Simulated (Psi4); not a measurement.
# CH4N2O (urea): SCAN/pcseg-3 (density fitting, sweep point 4)

Aim: the vertical ionisation energy of CH4N2O (urea) at SCAN/pcseg-3 (density fitting, sweep point 4), from 2 runs. 

The calculation is run with Psi4 1.11.

**1. Starting point**

The species is CH4N2O (8 atoms), meant as a singlet with charge 0. SMILES: `NC(N)=O`. The coordinates come from a PBE0-D4/def2-TZVP relaxation. This is one conformer, not always the lowest.

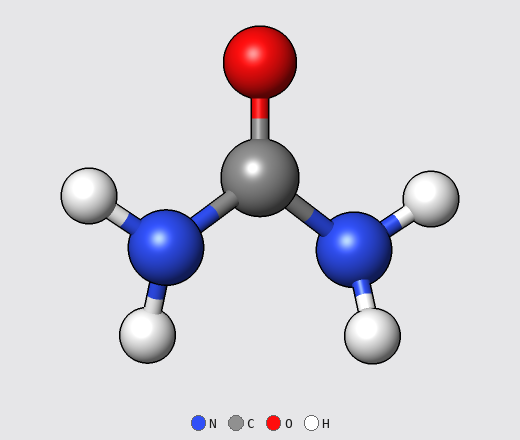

The structure, seen from a chosen angle (nitrogen blue, carbon grey, oxygen red, hydrogen white).

**2. A single-point energy at SCAN/pcseg-3 (density fitting, sweep point 4)**

calc.inp reads:

```
memory 1600 MB

molecule geom {
  0 1
  N     -0.091180     1.153200    -0.236100
  C     -0.242410    -0.206120    -0.390990
  N      0.326430    -0.953280     0.615330
  O     -0.825140    -0.701360    -1.330440
  H     -0.670530     1.692970    -0.856600
  H     -0.003880     1.521090     0.696140
  H      0.387130    -1.933960     0.399490
  H      1.119580    -0.572540     1.103170
  symmetry c1
}

set puream true
set scf_type df
set dft_radial_points 99
set dft_spherical_points 590

E = energy('scan/pcseg-3')
```

Launch:

```sh
psi4 calc.inp calc.out -n 1
```

calc.out:

```text
[...]
  Running in c1 symmetry.
[...]
  Nuclear repulsion =  124.277189550444405
[...]
  Multiplicity = 1
[...]
  Nalpha       = 16
  Nbeta        = 16
[...]
    Number of basis functions: 372
[...]
   @DF-RKS iter   1:  -224.80021875186219   -2.48274e-02   3.06259e-03 ADIIS/DIIS
[...]
   @DF-RKS iter   9:  -225.29922143475881   -3.14789e-08   1.77965e-07 DIIS
[...]
    Orbital Energies [Eh]
    ---------------------
    Doubly Occupied:
       1A    -18.902971     2A    -14.177350     3A    -14.177343
       4A    -10.161893     5A     -1.013033     6A     -0.891768
       7A     -0.852853     8A     -0.581932     9A     -0.520029
      10A     -0.507423    11A     -0.439123    12A     -0.397657
      13A     -0.382589    14A     -0.258483    15A     -0.255321
      16A     -0.229775
[...]
  @DF-RKS Final Energy:  -225.29922143475881
   => Energetics <=
    Nuclear Repulsion Energy =            124.2771895504444046
    One-Electron Energy =                -552.5827379131227417
    Two-Electron Energy =                 232.3268278822944808
    DFT Exchange-Correlation Energy =     -29.3205009543749568
    Empirical Dispersion Energy =           0.0000000000000000
    VV10 Nonlocal Energy =                  0.0000000000000000
    Total Energy =                       -225.2992214347588060
[...]
 Multipole Moments:
 ------------------------------------------------------------------------------------
     Multipole            Electronic (a.u.)      Nuclear  (a.u.)        Total (a.u.)
 ------------------------------------------------------------------------------------
 L = 1.  Multiply by 2.5417464519 to convert [e a0] to [Debye]
 Dipole X            :         -0.8028894            1.5233502            0.7204608
 Dipole Y            :         -0.6827079            1.2950214            0.6123135
 Dipole Z            :         -1.2947794            2.4565811            1.1618017
 Magnitude           :                                                    1.4979235
[...]
```

It took 6 min on 1 thread of Intel Xeon at 2.70GHz, shared host; peak memory 1.3 GiB.

**3. The doublet cation at the same level**

ch4n2o.dat reads:

```
memory 1600 mb

molecule geom {
  1 2
  N     -0.091180     1.153200    -0.236100
  C     -0.242410    -0.206120    -0.390990
  N      0.326430    -0.953280     0.615330
  O     -0.825140    -0.701360    -1.330440
  H     -0.670530     1.692970    -0.856600
  H     -0.003880     1.521090     0.696140
  H      0.387130    -1.933960     0.399490
  H      1.119580    -0.572540     1.103170
  symmetry c1
}

set {
  basis                pcseg-3
  reference            uks
  puream               true
  scf_type             df
  dft_radial_points    99
  dft_spherical_points 590
  maxiter              100
}

E = energy("scan")
print_variables()
```

Launch:

```sh
psi4 ch4n2o.dat ch4n2o.out -n 1
```

ch4n2o.out:

```text
[...]
  Running in c1 symmetry.
[...]
  Nuclear repulsion =  124.277189550444405
[...]
  Multiplicity = 2
[...]
  Nalpha       = 16
  Nbeta        = 15
[...]
    Number of basis functions: 372
[...]
   @DF-UKS iter   1:  -224.62191342311613    1.53478e-01   2.49341e-03 DIIS/ADIIS
[...]
   @DF-UKS iter  13:  -224.93973725084345   -3.17466e-07   4.83754e-07 DIIS
[...]
   @S^2 Observed:                7.602038326E-01
[...]
    Orbital Energies [Eh]
    ---------------------
    Alpha Occupied:
       1A    -19.298345     2A    -14.448926     3A    -14.448850
       4A    -10.449964     5A     -1.363240     6A     -1.174327
       7A     -1.117496     8A     -0.844847     9A     -0.791379
      10A     -0.772361    11A     -0.711225    12A     -0.703183
      13A     -0.691474    14A     -0.595112    15A     -0.560308
      16A     -0.519622
    Alpha Virtual:
      17A     -0.259496    18A     -0.180236    19A     -0.129411
      20A     -0.117776    21A     -0.096219    22A     -0.082566
      23A     -0.072657    24A     -0.066444    25A     -0.023784
[...]
  @DF-UKS Final Energy:  -224.93973725084345
   => Energetics <=
    Nuclear Repulsion Energy =            124.2771895504444046
    One-Electron Energy =                -543.3998641512332597
    Two-Electron Energy =                 223.1637254726101389
    DFT Exchange-Correlation Energy =     -28.9807881226647446
    Empirical Dispersion Energy =           0.0000000000000000
    VV10 Nonlocal Energy =                  0.0000000000000000
    Total Energy =                       -224.9397372508434501
[...]
 Multipole Moments:
 ------------------------------------------------------------------------------------
     Multipole            Electronic (a.u.)      Nuclear  (a.u.)        Total (a.u.)
 ------------------------------------------------------------------------------------
 L = 1.  Multiply by 2.5417464519 to convert [e a0] to [Debye]
 Dipole X            :         -0.9495240            1.5233502            0.5738262
 Dipole Y            :         -0.8069711            1.2950214            0.4880503
 Dipole Z            :         -1.5313605            2.4565811            0.9252206
 Magnitude           :                                                    1.1931064
[...]
```

It took 13 min on 1 thread of Intel Xeon at 2.70GHz, shared host; peak memory 1.4 GiB.

**4. What came out**

Level: SCAN/pcseg-3 (density fitting, sweep point 4).

| quantity | value |
| --- | --- |
| singlet CH4N2O: total energy | -225.29922 Eh |
| singlet CH4N2O: dipole moment | 3.81 D |
| singlet CH4N2O: HOMO energy | -6.25 eV |
| singlet CH4N2O: LUMO energy | -0.10 eV |
| singlet CH4N2O: HOMO–LUMO gap | 6.15 eV |
| doublet cation: total energy | -224.93974 Eh |
| doublet cation: HOMO energy (highest over α and β) | -13.59 eV |
| doublet cation: LUMO energy (lowest over α and β) | -13.19 eV |
| doublet cation: ⟨S²⟩ | 0.760 |
| vertical ionisation energy (to the doublet cation) | 9.782 eV |

What this shows: Removing an electron at fixed nuclei costs 9.78 eV (226 kcal/mol). −ε(HOMO) before ionisation, 6.25 eV, is 3.53 eV below this ionisation energy.
